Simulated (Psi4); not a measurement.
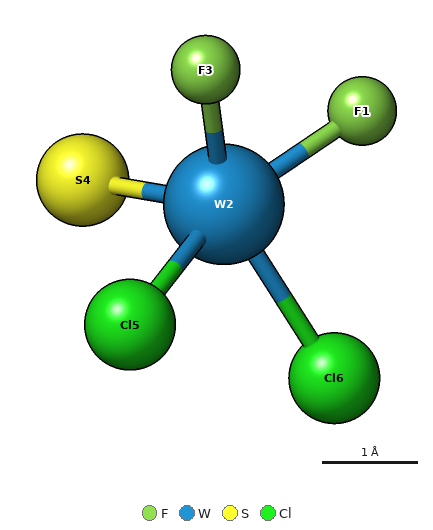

Figure 1. The structure as given in the input (ball-and-stick view, seen at a tilt; atoms are numbered from 1 in the order of the input). Sticks mark near contacts.

**WSCl₂F₂: property calculation**

- system: WSCl₂F₂, SMILES [F][W]([F])(=[S])([Cl])[Cl]
- method: PBE0/def2-TZVPP, RKS, dispersion D4, core potentials def2 (Psi4 1.11)

The geometry was optimised with PBE0/def2-TZVP.

Input file (input.dat)
```
memory 3.3 GB

molecule {
  0 1
  F     -0.196920    -0.960123     1.611199
  W     -0.009463    -0.029562     0.016022
  F      1.776797    -0.495624     0.206745
  S     -0.774655    -1.287919    -1.464050
  Cl     0.753406     1.784800    -1.123738
  Cl    -1.795314     1.194644     0.712452
  symmetry c1
}

set {
  reference rks
  scf_type df
  dft_radial_points 99
  dft_spherical_points 590
}

E, wfn = energy("pbe0-d4/def2-TZVPP", return_wfn=True)
oeprop(wfn, "DIPOLE", "MULLIKEN_CHARGES", "LOWDIN_CHARGES", "WIBERG_LOWDIN_INDICES")
```

Launch command:
```bash
psi4 input.dat output.dat -n 2
```

What the program printed
```
Psi4 1.11 release

   => Loading Basis Set <=

    Name: DEF2-TZVPP
    Role: ORBITAL
    Keyword: BASIS

    !!!  WARNING: ECP capability is in beta. Please check occupations closely.  !!!

   => PBE0-D4(BJ,EEQ)ATM: Empirical Dispersion <=

        a1 =       0.400856
        a2 =       5.029288
       alp =      16.000000
        s6 =       1.000000
        s8 =       1.200655
        s9 =       1.000000
        ga =       3.000000
        gc =       2.000000
        wf =       6.000000

         ---------------------------------------------------------
                                   SCF
                              RKS Reference
                        2 Threads,   3147 MiB Core
         ---------------------------------------------------------

  ==> Geometry <==

    Molecular point group: c1
    Full point group: C1

    Geometry (in Angstrom), charge = 0, multiplicity = 1:

       Center              X                  Y                   Z               Mass
    ------------   -----------------  -----------------  -----------------  -----------------
         F           -0.095248004693    -1.052495334355     1.684396670221    18.998403162730
         W            0.092208995307    -0.121934334355     0.089219670221   183.950930920000
         F            1.878468995307    -0.587996334355     0.279942670221    18.998403162730
         S           -0.672983004693    -1.380291334355    -1.390852329779    31.972071174400
         CL           0.855077995307     1.692427665645    -1.050540329779    34.968852682000
         CL          -1.693642004693     1.102271665645     0.785649670221    34.968852682000

  Running in c1 symmetry.

  Rotational constants: A =      0.04373  B =      0.04361  C =      0.03573 [cm^-1]
  Rotational constants: A =   1310.93958  B =   1307.30559  C =   1071.27904 [MHz]
  Nuclear repulsion =  534.209114946357204

  Charge       = 0
  Multiplicity = 1
  Electrons    = 82
  Nalpha       = 41
  Nbeta        = 41

  ==> Algorithm <==

  SCF Algorithm Type is DF.
  DIIS enabled.
  MOM disabled.
  Fractional occupation disabled.
  Guess Type is SAD.
  Energy threshold   = 1.00e-06
  Density threshold  = 1.00e-06
  Integral threshold = 1.00e-12

  ==> Primary Basis <==

  Basis Set: DEF2-TZVPP
    Blend: DEF2-TZVPP
    Number of shells: 80
    Number of basis functions: 244
    Number of Cartesian functions: 287
    Spherical Harmonics?: true
    Max angular momentum: 4

  Core potential: DEF2-TZVPP
    Number of shells: 4
    Number of ECP primitives: 10
    Number of ECP core electrons: 60
    Max angular momentum: 3

  ==> DFT Potential <==

   => LibXC <=

    Version 7.1.2

   => Composite Functional: PBE0-D4BJEEQATM <=

    PBE0-d4bjeeqatm Hyb-GGA Exchange-Correlation Functional

    Deriv               =              1
    GGA                 =           TRUE
    Meta                =          FALSE

    Exchange Hybrid     =           TRUE
    MP2 Hybrid          =          FALSE

   => Exchange Functionals <=

    0.7500   Perdew, Burke & Ernzerhof

   => Exact (HF) Exchange <=

    0.2500               HF

   => Correlation Functionals <=

    1.0000   Perdew, Burke & Ernzerhof

   => LibXC Density Thresholds  <==

    XC_HYB_GGA_XC_PBEH:  1.00E-15

   => Molecular Quadrature <=

    Radial Scheme          =       TREUTLER
    Pruning Scheme         =           NONE
    Nuclear Scheme         =       TREUTLER

    Blocking Scheme        =         OCTREE
    BS radius alpha        =              1
    Pruning alpha          =              1
    Radial Points          =             99
    Spherical Points       =            590
    Total Points           =         333282
    Total Blocks           =           2534
    Max Points             =            256
    Max Functions          =            210
    Weights Tolerance      =       1.00E-15

   => Loading Basis Set <=

    Name: (DEF2-TZVPP AUX)
    Role: JKFIT
    Keyword: DF_BASIS_SCF

  ==> Integral Setup <==

  DFHelper Memory: AOs need 0.327 GiB; user supplied 0.883 GiB.
  SCF_SUBTYPE=INCORE selected. In-core MEM_DF algorithm will be used.
  Using in-core AOs.

  ==> MemDFJK: Density-Fitted J/K Matrices <==

    J tasked:                   Yes
    K tasked:                   Yes
    wK tasked:                   No
    Memory [MiB]:               904
    Algorithm:                 Core
    Schwarz Cutoff:           1E-12
    Mask sparsity (%):      10.1518
    Fitting Condition:        1E-10

   => Auxiliary Basis Set <=

  Basis Set: (DEF2-TZVPP AUX)
    Blend: DEF2-UNIVERSAL-JKFIT
    Number of shells: 209
    Number of basis functions: 765
    Number of Cartesian functions: 992
    Spherical Harmonics?: true
    Max angular momentum: 6

  Cached 100.0% of DFT collocation blocks in 1.422 [GiB].

  Minimum eigenvalue in the overlap matrix is 1.3218878889E-03.
  Reciprocal condition number of the overlap matrix is 2.6560051750E-04.
    Using symmetric orthogonalization.

  ==> Pre-Iterations <==

  SCF Guess: Superposition of Atomic Densities via on-the-fly atomic UHF (no occupation information).

   -------------------------
    Irrep   Nso     Nmo
   -------------------------
     A        244     244
   -------------------------
    Total     244     244
   -------------------------

  ==> Iterations <==

                           Total Energy        Delta E     RMS |[F,P]|

   @DF-RKS iter SAD: -1584.25134524140458   -1.58425e+03   0.00000e+00
   @DF-RKS iter   1: -1584.56450113185724   -3.13156e-01   4.93921e-03 DIIS/ADIIS
   @DF-RKS iter   2: -1578.31421660484284    6.25028e+00   1.62842e-02 DIIS/ADIIS
   @DF-RKS iter   3: -1585.03513261396779   -6.72092e+00   2.23597e-03 DIIS/ADIIS
   @DF-RKS iter   4: -1585.01689661382557    1.82360e-02   2.01367e-03 DIIS/ADIIS
   @DF-RKS iter   5: -1585.12799668627486   -1.11100e-01   3.01831e-04 DIIS/ADIIS
   @DF-RKS iter   6: -1585.12916245148563   -1.16577e-03   1.90148e-04 DIIS/ADIIS
   @DF-RKS iter   7: -1585.13004252465771   -8.80073e-04   5.26648e-05 DIIS
   @DF-RKS iter   8: -1585.13009941154678   -5.68869e-05   1.75058e-05 DIIS
   @DF-RKS iter   9: -1585.13010782893798   -8.41739e-06   3.50742e-06 DIIS
   @DF-RKS iter  10: -1585.13010821471562   -3.85778e-07   1.63688e-06 DIIS
   @DF-RKS iter  11: -1585.13010829458540   -7.98698e-08   5.09512e-07 DIIS
  Energy and wave function converged.

  ==> Post-Iterations <==

   Electrons on quadrature grid:
      Ntotal   =   82.0000000810 ; deviation = 8.096e-08

    Orbital Energies [Eh]
    ---------------------

    Doubly Occupied:

       1A   -101.727633     2A   -101.727494     3A    -89.073237
       4A    -24.793247     5A    -24.792855     6A     -9.554810
       7A     -9.554678     8A     -8.053922     9A     -7.285275
      10A     -7.285129    11A     -7.282308    12A     -7.282174
      13A     -7.282157    14A     -7.282041    15A     -5.986430
      16A     -5.986356    17A     -5.986302    18A     -3.156272
      19A     -1.794904    20A     -1.793059    21A     -1.784578
      22A     -1.220866    23A     -1.216401    24A     -0.867229
      25A     -0.857101    26A     -0.750678    27A     -0.539711
      28A     -0.530153    29A     -0.521073    30A     -0.502522
      31A     -0.494137    32A     -0.452640    33A     -0.440413
      34A     -0.413441    35A     -0.410732    36A     -0.394577
      37A     -0.388652    38A     -0.386302    39A     -0.348238
      40A     -0.337270    41A     -0.332685

    Virtual:

      42A     -0.154129    43A     -0.127205    44A     -0.126146
      45A     -0.084626    46A     -0.011508    47A      0.017208
      48A      0.098750    49A      0.115163    50A      0.115557
      51A      0.156680    52A      0.180369    53A      0.186466
      54A      0.190235    55A      0.241554    56A      0.245530
      57A      0.253474    58A      0.258018    59A      0.272966
      60A      0.294055    61A      0.296548    62A      0.306694
      63A      0.317349    64A      0.330594    65A      0.332754
      66A      0.355352    67A      0.363756    68A      0.366479
      69A      0.386628    70A      0.401584    71A      0.419984
      72A      0.428417    73A      0.438564    74A      0.469953
      75A      0.505947    76A      0.513626    77A      0.527432
      78A      0.583989    79A      0.600834    80A      0.619807
      81A      0.644524    82A      0.668834    83A      0.673925
      84A      0.691777    85A      0.703134    86A      0.735247
      87A      0.749294    88A      0.758726    89A      0.774870
      90A      0.777764    91A      0.828854    92A      0.861048
      93A      0.871330    94A      0.911418    95A      0.961530
      96A      0.974400    97A      1.002832    98A      1.026848
      99A      1.060221   100A      1.060700   101A      1.084255
     102A      1.092977   103A      1.255656   104A      1.259971
     105A      1.347781   106A      1.467027   107A      1.467533
     108A      1.473160   109A      1.481265   110A      1.487810
     111A      1.514447   112A      1.532491   113A      1.556774
     114A      1.596527   115A      1.601834   116A      1.655505
     117A      1.670378   118A      1.697260   119A      1.709121
     120A      1.730810   121A      1.745649   122A      1.758821
     123A      1.774345   124A      1.777897   125A      1.781673
     126A      1.808717   127A      1.811193   128A      1.831196
     129A      1.839282   130A      1.846670   131A      1.874653
     132A      1.890055   133A      1.901300   134A      1.940020
     135A      1.945809   136A      1.949815   137A      1.986293
     138A      2.006149   139A      2.052505   140A      2.058471
     141A      2.060143   142A      2.064920   143A      2.070986
     144A      2.074548   145A      2.086536   146A      2.098472
     147A      2.117553   148A      2.126964   149A      2.180744
     150A      2.188884   151A      2.192188   152A      2.215904
     153A      2.234535   154A      2.240504   155A      2.265015
     156A      2.275649   157A      2.296013   158A      2.366896
     159A      2.368294   160A      2.376097   161A      2.389793
     162A      2.478186   163A      2.480110   164A      2.534931
     165A      2.539473   166A      2.633637   167A      2.636661
     168A      2.735345   169A      2.765661   170A      2.771793
     171A      2.802401   172A      2.858183   173A      2.868502
     174A      2.910677   175A      2.946268   176A      2.962007
     177A      3.249846   178A      3.331227   179A      3.405345
     180A      3.441602   181A      3.471527   182A      3.503093
     183A      3.857598   184A      3.873136   185A      4.310782
     186A      4.562056   187A      6.683901   188A      6.702938
     189A      6.773239   190A      6.773952   191A      6.841810
     192A      6.852435   193A      6.857290   194A      6.859494
     195A      6.860792   196A      6.862369   197A      6.870225
     198A      6.884983   199A      6.909607   200A      6.927434
     201A      6.945614   202A      6.953574   203A      6.979121
     204A      6.995276   205A      7.013357   206A      8.051316
     207A      8.056961   208A      8.067055   209A      8.068459
     210A      8.156810   211A      8.165929   212A      8.170619
     213A      8.173426   214A      8.209871   215A      8.223664
     216A      8.280295   217A      8.321340   218A      8.322290
     219A      8.354054   220A      8.583166   221A      8.617449
     222A      8.633712   223A      8.725558   224A      8.829166
     225A      8.844687   226A      8.897763   227A      8.900377
     228A      9.174104   229A     10.763062   230A     10.769450
     231A     10.774923   232A     10.786351   233A     11.099669
     234A     11.182263   235A     18.986886   236A     25.028788
     237A     25.095158   238A     45.591959   239A     45.694924
     240A     46.155806   241A     56.979238   242A     57.126159
     243A     70.337445   244A    583.418300

    Final Occupation by Irrep:
              A
    DOCC [    41 ]
    NA   [    41 ]
    NB   [    41 ]

  @DF-RKS Final Energy: -1585.13010829458540

   => Energetics <=

    Nuclear Repulsion Energy =            534.2091149463572037
    One-Electron Energy =               -3277.9677378311830580
    Two-Electron Energy =                1241.9805201339188443
    DFT Exchange-Correlation Energy =     -83.3434226377744380
    Empirical Dispersion Energy =          -0.0085829059038782
    VV10 Nonlocal Energy =                  0.0000000000000000
    Total Energy =                      -1585.1301082945853977

Computation Completed

Properties will be evaluated at   0.000000,   0.000000,   0.000000 [a0]

Properties computed using the SCF density matrix

 Multipole Moments:

 ------------------------------------------------------------------------------------
     Multipole            Electronic (a.u.)      Nuclear  (a.u.)        Total (a.u.)
 ------------------------------------------------------------------------------------

 L = 1.  Multiply by 2.5417464519 to convert [e a0] to [Debye]
 Dipole X            :         14.2683486          -14.5195243           -0.2511757
 Dipole Y            :        -16.9268649           16.9200816           -0.0067833
 Dipole Z            :         14.4384740          -14.7940026           -0.3555286
 Magnitude           :                                                    0.4353571

 ------------------------------------------------------------------------------------

	total time  =         14 seconds =       0.23 minutes

Properties will be evaluated at   0.000000,   0.000000,   0.000000 [a0]
OEProp: No title given, name of density matrix used for the following properties is 'SCF density'

 Multipole Moments:

 ------------------------------------------------------------------------------------
     Multipole            Electronic (a.u.)      Nuclear  (a.u.)        Total (a.u.)
 ------------------------------------------------------------------------------------

 L = 1.  Multiply by 2.5417464519 to convert [e a0] to [Debye]
 Dipole X            :         14.2683486          -14.5195243           -0.2511757
 Dipole Y            :        -16.9268649           16.9200816           -0.0067833
 Dipole Z            :         14.4384740          -14.7940026           -0.3555286
 Magnitude           :                                                    0.4353571

 ------------------------------------------------------------------------------------
  Mulliken Charges: (a.u.)
   Center  Symbol    Alpha    Beta     Spin     Total
       1     F     4.62718  4.62718  0.00000 -0.25437
       2     W     6.54683  6.54683  0.00000  0.90633
       3     F     4.62695  4.62695  0.00000 -0.25391
       4     S     8.02652  8.02652  0.00000 -0.05303
       5    CL     8.58634  8.58634  0.00000 -0.17268
       6    CL     8.58617  8.58617  0.00000 -0.17235

   Total alpha = 41.00000, Total beta = 41.00000, Total charge = -0.00000

  Lowdin Charges: (a.u.)
   Center  Symbol    Alpha    Beta     Spin     Total
       1     F     4.51847  4.51847  0.00000 -0.03694
       2     W     7.41935  7.41935  0.00000 -0.83871
       3     F     4.51816  4.51816  0.00000 -0.03631
       4     S     7.79356  7.79356  0.00000  0.41287
       5    CL     8.37530  8.37530  0.00000  0.24939
       6    CL     8.37515  8.37515  0.00000  0.24969

  Total alpha = 41.00000, Total beta = 41.00000, Total charge =  0.00000

  Wiberg Bond Indices using Orthogonal Lowdin Orbitals:

  Irrep: 1 Size: 6 x 6

                 1                   2                   3                   4                   5

    1     0.00000000000000     1.60211418021582     0.05581496635636     0.09608258450775     0.05203160988580
    2     1.60211418021582     0.00000000000000     1.60356300651292     3.03074106588890     1.85136086791058
    3     0.05581496635636     1.60356300651292     0.00000000000000     0.09597588485484     0.06667665235271
    4     0.09608258450775     3.03074106588890     0.09597588485484     0.00000000000000     0.13860798359937
    5     0.05203160988580     1.85136086791058     0.06667665235271     0.13860798359937     0.00000000000000
    6     0.06685796119372     1.85180567863290     0.05166204367589     0.13828331804324     0.08972870863494

                 6

    1     0.06685796119372
    2     1.85180567863290
    3     0.05166204367589
    4     0.13828331804324
    5     0.08972870863494
    6     0.00000000000000

  Atomic Valences:

 #  #
 Irrep: 1
      1:    1.872901302159450
      2:    9.939584799161121
      3:    1.873692553752709
      4:    3.499690836894087
      5:    2.198405822383403
      6:    2.198337710180688

    Psi4 run time: 0:00:13.39
```

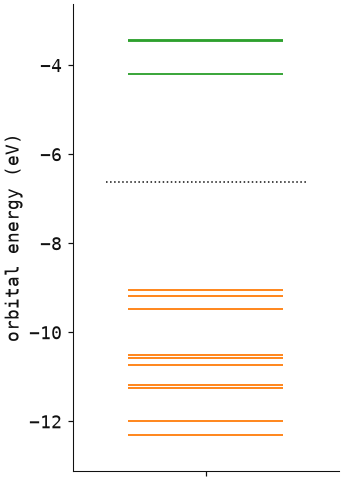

Figure 2. Orbital energies near the frontier; the dotted line parts filled from empty levels, and levels within 0.02 eV of each other stand side by side. Highest filled −9.05 eV, lowest empty −4.19 eV, 4.86 eV apart.

Summary

```json
{"quantity": "outcome", "value": "converged"}
{"quantity": "total energy", "value": "−1585.130108 hartree"}
{"quantity": "dispersion energy", "value": "−0.008583 hartree"}
{"quantity": "basis functions", "value": "244"}
{"quantity": "HOMO", "value": "−9.05 eV"}
{"quantity": "LUMO", "value": "−4.19 eV"}
{"quantity": "dipole moment", "value": "1.11 D"}
{"quantity": "hardware", "value": "2 threads of Intel Xeon (Granite Rapids), 64 GiB of memory available, shared host"}
{"quantity": "wall time", "value": "15 s (CPU time 35 s)"}
{"quantity": "peak memory", "value": "2.1 GiB"}
```
